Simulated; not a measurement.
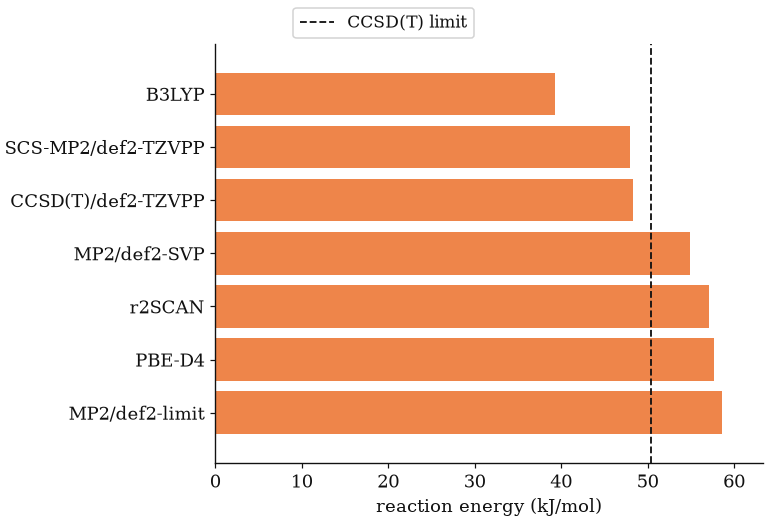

Electronic reaction energy of CH₅BOS (CB(O)S) + H₂ ([H][H]) → CH₅BO (CBO) + H₂S (S) (SMILES in brackets) at several levels (functionals in def2-TZVPP unless a basis is named), isolated molecules at PBE0-D4 triple-zeta geometries, minima by their frequencies, no zero-point or thermal terms. The line is frozen-core CCSD(T) at the basis limit (MP2 extrapolated from triple and quadruple zeta, plus CCSD(T) less MP2 in a smaller set). No dispersion term is added to B3LYP and r2SCAN. The distance of SCS-MP2/def2-TZVPP, CCSD(T)/def2-TZVPP and MP2/def2-SVP to the limit includes basis error.

What do zero-point energy and temperature add?

Answer. Zero-point change 9.3 kJ/mol; at 298.15 K and 1 bar the CCSD(T) limit plus thermal terms gives an enthalpy of reaction of 57.3 and a free energy of 48.3 kJ/mol (harmonic PBE0-D4 modes, ideal gas).

Which level comes closest to the line (CCSD(T) limit), and which misses most?

Answer. Closest CCSD(T)/def2-TZVPP (48.3 kJ/mol), against 50.4 kJ/mol; farthest B3LYP (39.3 kJ/mol).
